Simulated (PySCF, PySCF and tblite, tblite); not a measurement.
# C₅H₉NO: a path driven as rotation about a bond, and NMR exchange, part 2 of 2

PySCF and tblite. Atoms count from 0. Earlier steps stand in the parts before.

### 8 Shieldings, saddle of leg 1: PBE0/pcSseg-1 in chloroform

The job: settings as JSON, then the geometry in Å.

```
{"job": {"kind": "nmr", "xc": "PBE0", "basis": "pcSseg-1", "solvent": "chloroform", "pop": false}, "charge": 0, "multiplicity": 1}
C      2.293296    -0.715339    -1.167026
C      1.139368     0.197580    -0.822543
O      1.057098     1.327982    -1.267465
C      0.150461    -0.390968     0.076618
C     -0.950378     0.256649     0.501788
C     -1.945894    -0.370675     1.421080
N     -1.293271     1.584058     0.137017
H      2.814849    -1.005516    -0.257084
H      2.983083    -0.208912    -1.836701
H      1.916380    -1.617295    -1.645195
H      0.334205    -1.403104     0.404762
H     -2.920800    -0.381341     0.937029
H     -2.040838     0.241883     2.315747
H     -1.662442    -1.381838     1.696554
H     -1.345474     1.654808    -0.878119
H     -0.529643     2.212027     0.383538
```

The log of the run:

```text
coarse grid: 13160 points
cycle   1  E = -325.3080449637  dE =  9.424e-01  |g| = 8.292e-01  |ddm| = 3.537e+00
cycle   2  E = -325.0220912305  dE =  2.860e-01  |g| = 1.473e+00  |ddm| = 2.279e+00
cycle   3  E = -325.4382626756  dE = -4.162e-01  |g| = 2.001e-01  |ddm| = 1.746e+00
cycle   4  E = -325.4469199855  dE = -8.657e-03  |g| = 4.665e-02  |ddm| = 1.953e-01
cycle   5  E = -325.4473397335  dE = -4.197e-04  |g| = 1.417e-02  |ddm| = 4.092e-02
cycle   6  E = -325.4473804855  dE = -4.075e-05  |g| = 4.870e-03  |ddm| = 1.446e-02
cycle   7  E = -325.4473854642  dE = -4.979e-06  |g| = 1.714e-03  |ddm| = 4.537e-03
final grid: 126592 points
cycle   8  E = -325.4970156447  dE = -2.253e-05  |g| = 1.268e-02  |ddm| = 3.346e-02
cycle   9  E = -325.4969514842  dE =  6.416e-05  |g| = 2.222e-02  |ddm| = 2.854e-02
cycle  10  E = -325.4970485293  dE = -9.705e-05  |g| = 2.375e-03  |ddm| = 1.928e-02
cycle  11  E = -325.4970496251  dE = -1.096e-06  |g| = 2.818e-04  |ddm| = 1.905e-03
cycle  12  E = -325.4970496367  dE = -1.163e-08  |g| = 1.812e-04  |ddm| = 3.732e-04
cycle  13  E = -325.4970496445  dE = -7.802e-09  |g| = 3.143e-05  |ddm| = 1.659e-04
cycle  14  E = -325.4970496447  dE = -2.066e-10  |g| = 8.676e-06  |ddm| = 3.079e-05
converged SCF energy = -325.4970496447

GIAO shielding tensors (ppm)
atom      isotropic    diamagn.    paramagn.     s11        s22        s33       span
  0 C      152.176     252.239    -100.063    129.962    135.885    190.681     60.719
  1 C      -18.699     247.460    -266.158    -97.505    -60.211    101.620    199.125
  2 O     -270.767     405.838    -676.605   -828.359   -340.862    356.921   1185.280
  3 C       60.314     262.279    -201.965    -50.630     97.154    134.418    185.048
  4 C        6.470     253.571    -247.102   -103.534     -4.344    127.287    230.821
  5 C      154.117     247.174     -93.057    135.114    140.774    186.463     51.349
  6 N      203.876     321.389    -117.513    156.473    201.459    253.696     97.224
  7 H       29.196      29.665      -0.470     26.186     28.814     32.586      6.400
  8 H       29.877      28.529       1.348     26.650     28.364     34.617      7.967
  9 H       29.197      29.670      -0.473     26.188     28.817     32.587      6.399
 10 H       25.040      36.391     -11.351     20.802     23.322     30.997     10.195
 11 H       29.362      28.240       1.122     26.298     27.646     34.141      7.843
 12 H       29.375      28.246       1.128     26.275     27.706     34.143      7.868
 13 H       29.776      30.147      -0.371     25.549     28.973     34.807      9.258
 14 H       29.179      33.712      -4.532     24.438     25.810     37.291     12.853
 15 H       29.170      33.712      -4.542     24.426     25.804     37.281     12.854
```

Run time: 14 s. Hardware: 1 thread of Intel Xeon 6975P-C, shared host; peak memory 0.86 GiB.

In short: HOMO -6.82 eV, LUMO -1.35 eV; dipole 3.17 D.

### 9 Single-point energy: PBE0/pcSseg-1 in chloroform

The job: settings as JSON, then the geometry in Å.

```
{"job": {"kind": "sp", "xc": "PBE0", "basis": "pcSseg-1", "solvent": "chloroform", "pop": false}, "charge": 0, "multiplicity": 1}
C      2.266638    -0.714878    -1.148331
C      1.129438     0.238495    -0.835300
O      1.083876     1.352986    -1.298928
C      0.127100    -0.345206     0.070612
C     -0.977614     0.269666     0.512435
C     -1.945257    -0.416182     1.441109
N     -1.278760     1.593693     0.121284
H      2.770664    -1.000907    -0.227399
H      2.977249    -0.238700    -1.818168
H      1.873415    -1.615237    -1.615985
H      0.320849    -1.358285     0.393599
H     -2.933427    -0.461538     0.981853
H     -2.038045     0.151609     2.367638
H     -1.623250    -1.425317     1.679548
H     -1.334958     2.207492     0.927461
H     -2.169210     1.636335    -0.363594
```

The log of the run:

```text
coarse grid: 13160 points
cycle   1  E = -325.2924744340  dE =  9.481e-01  |g| = 8.442e-01  |ddm| = 3.546e+00
cycle   2  E = -324.9950287816  dE =  2.974e-01  |g| = 1.502e+00  |ddm| = 2.591e+00
cycle   3  E = -325.4297469141  dE = -4.347e-01  |g| = 2.003e-01  |ddm| = 1.940e+00
cycle   4  E = -325.4383460782  dE = -8.599e-03  |g| = 5.080e-02  |ddm| = 1.977e-01
cycle   5  E = -325.4388240955  dE = -4.780e-04  |g| = 1.877e-02  |ddm| = 4.586e-02
cycle   6  E = -325.4389005173  dE = -7.642e-05  |g| = 5.269e-03  |ddm| = 1.746e-02
cycle   7  E = -325.4389064625  dE = -5.945e-06  |g| = 1.827e-03  |ddm| = 4.866e-03
final grid: 126592 points
cycle   8  E = -325.4887960743  dE = -1.650e-05  |g| = 1.397e-02  |ddm| = 3.327e-02
cycle   9  E = -325.4887179492  dE =  7.813e-05  |g| = 2.466e-02  |ddm| = 3.119e-02
cycle  10  E = -325.4888348351  dE = -1.169e-04  |g| = 2.518e-03  |ddm| = 2.144e-02
cycle  11  E = -325.4888360672  dE = -1.232e-06  |g| = 2.982e-04  |ddm| = 2.058e-03
cycle  12  E = -325.4888360812  dE = -1.401e-08  |g| = 1.791e-04  |ddm| = 3.748e-04
cycle  13  E = -325.4888360889  dE = -7.620e-09  |g| = 3.358e-05  |ddm| = 1.540e-04
cycle  14  E = -325.4888360891  dE = -2.358e-10  |g| = 8.921e-06  |ddm| = 3.420e-05
converged SCF energy = -325.4888360891
```

Run time: 8.8 s. Hardware: 1 thread of Intel Xeon 6975P-C, shared host; peak memory 0.64 GiB.

Key values: HOMO -6.41 eV, LUMO -1.23 eV; dipole 4.88 D.

### 10 Kinetics and line shapes

The job: settings as JSON, then the geometry in Å.

```
{"job": {"smiles": "CC(=O)C=C(C)N", "charge": 0, "mult": 1, "motion": "rotation", "what": "enamine", "atoms": [4, 6], "drives": [{"terms": [["t", [3, 4, 6, 14], 0.25], ["t", [3, 4, 6, 15], 0.25], ["t", [5, 4, 6, 14], 0.25], ["t", [5, 4, 6, 15], 0.25]], "by": 180, "n": 12}], "flip": [4, 6], "study": "path", "level": {"kind": "nmr", "xc": "PBE0", "basis": "pcSseg-1", "solvent": "chloroform"}, "fields": [80, 360, 700], "first": 1, "seed": 649, "kind": "path"}, "charge": 0, "multiplicity": 1}
C      2.287458    -0.781737    -1.313521
C      1.146001     0.139770    -0.938778
O      1.078285     1.277281    -1.408158
C      0.187826    -0.408410    -0.025130
C     -0.901258     0.291696     0.415209
C     -1.894343    -0.296034     1.370642
N     -1.127897     1.546455     0.003798
H      2.833531    -1.076359    -0.419823
H      2.961037    -0.276027    -2.000125
H      1.895295    -1.680169    -1.785730
H      0.342398    -1.415749     0.323829
H     -2.881528    -0.325759     0.910526
H     -1.959139     0.318917     2.267580
H     -1.610515    -1.303914     1.656035
H     -0.442353     1.928066    -0.646261
H     -1.922396     2.070916     0.319740
```

The log of the run:

```text
stationary points (kcal/mol above the start)
  n  kind          group   xTB      DFT    lowest mode
  0  minimum      Cs       0.00     0.00      61.5
  1  saddle       Cs      14.51    18.49    -434.2
  2  saddle       Cs      20.46    23.76    -462.2
  3  minimum      Cs       0.00     0.00      61.3

GFN2-xTB energies: T/K, barrier G, reaction G (kcal/mol), k forward, k back (1/s)
 150.00    14.43     0.01   5.96e-09   6.08e-09
 200.00    14.46     0.01     0.0013    0.00132
 250.00    14.51     0.01       2.14       2.17
 298.15    14.57     0.01        258        261
 350.00    14.65     0.01   1.04e+04   1.05e+04
 400.00    14.73     0.01   1.49e+05    1.5e+05
 500.00    14.94     0.01    6.2e+06   6.24e+06

PBE0/pcSseg-1 + D3(BJ), IEF-PCM chloroform energies: T/K, barrier G, reaction G (kcal/mol), k forward, k back (1/s)
 150.00    18.40     0.01   9.64e-15   9.82e-15
 200.00    18.44     0.01   5.91e-08      6e-08
 250.00    18.49     0.01   0.000717   0.000726
 298.15    18.55     0.01      0.316      0.319
 350.00    18.62     0.01       34.3       34.6
 400.00    18.71     0.01      1e+03   1.01e+03
 500.00    18.91     0.01   1.14e+05   1.15e+05
```

Barriers by level (kcal/mol; entropies in cal/(mol K)). Zero-point and thermal terms come from xTB in every row. ΔG‡ leaves symmetry out; the rate counts equivalent paths (a factor of 2) and all 2 saddles; effective ΔG‡, where given, is the barrier that would give that rate by Eyring's equation alone:

```csv
level,ΔE‡,with zero-point,ΔH‡,ΔS‡,ΔG‡ (298 K),ΔE of reaction,k at 298 K (1/s),effective ΔG‡
GFN2-xTB,14.51,14.35,14.01,-1.9,14.57,0.00,2.6e+02,14.16
"PBE0/pcSseg-1 + D3(BJ), IEF-PCM chloroform",18.49,18.33,17.99,-1.9,18.55,0.00,0.32,18.14
```

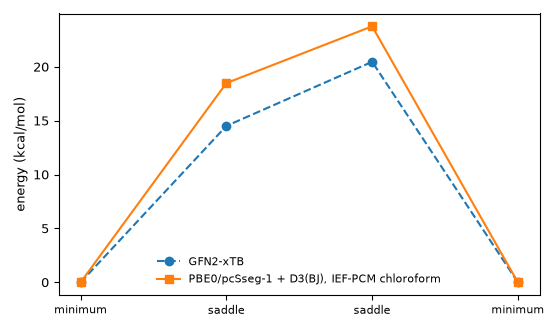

The xTB stationary points, at both levels.

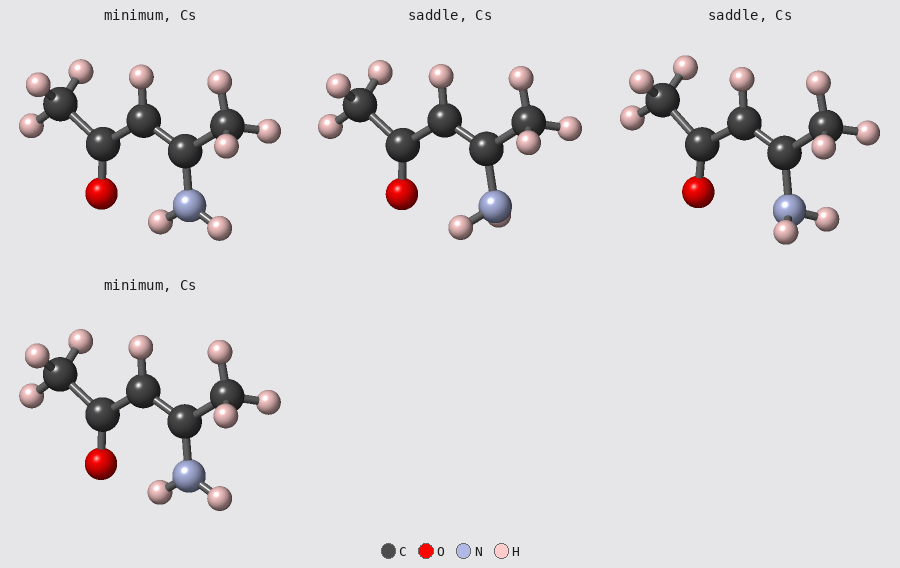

The stationary points in order.

Sites that the driver pairs across this motion, and where their lines would merge (no couplings; faster rotations or exchange between molecules can average them sooner):

```csv
nucleus,sites: shielding (ppm),proton frequency (MHz),spread (Hz),coalescence (K),lines at 298 K
1H,H14: 20.91; H15: 26.71,80,464,400,2
1H,H14: 20.91; H15: 26.71,360,2089,428,2
1H,H14: 20.91; H15: 26.71,700,4063,441,2
```

### 11 Summary of results

The summary covers parts 1 to 2.

| quantity | value |
| --- | --- |
| barrier (PBE0/pcSseg-1 + D3(BJ), IEF-PCM chloroform) | ΔE‡ 18.5, ΔG‡(298 K) 18.6 kcal/mol |
| barrier (GFN2-xTB) | ΔE‡ 14.5 kcal/mol |
| rate at 298 K | 0.32 s⁻¹ |
| end of the path | the start, renumbered or mirrored |
| coalescence of 1H H14 | 441 K at 700 MHz |

In words: The barrier is 18.5 kcal/mol at the DFT level (xTB: 14.5); with thermal terms and the count of paths the DFT value gives a rate of 0.32 s⁻¹ at 298 K. An error of 1.4 kcal/mol changes that rate tenfold. The 1H lines of H14 and its partners, 4063 Hz apart at 700 MHz, merge at 441 K, so by this path alone the exchange at 298 K is slow for them; other paths were not followed.
